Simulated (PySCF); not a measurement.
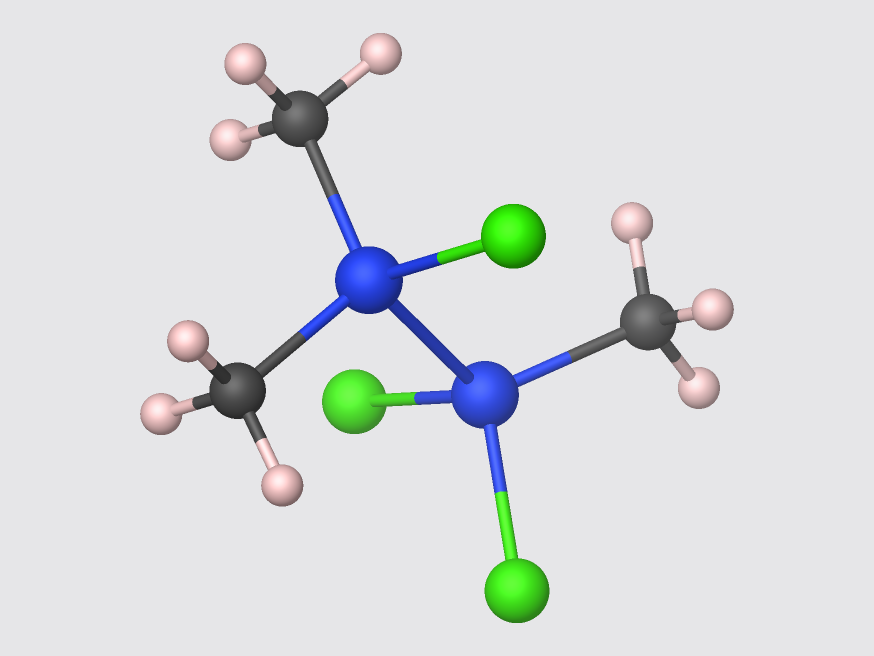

A ball-and-stick model of a molecule. Every bond is drawn as one stick, whatever its order. Colours: carbon dark grey, silicon blue, chlorine green, hydrogen pink.

Computed geometry: PBE0-D3(BJ)/def2-SVP optimisation. No frequency run is at hand to confirm it as a minimum.

> Which formula does it have?

C₃H₉Cl₃Si₂, 17 atoms: 3 carbon, 9 hydrogen, 3 chlorine and 2 silicon.

> Describe its rings.

It has no ring.

> Give the symmetry (Schoenflies symbol).

C1.

The PBE0-D3(BJ)/def2-SVP geometry optimisation behind this (17 atoms in its input) needed 6.6 min (wall time) on one thread (processor not recorded).
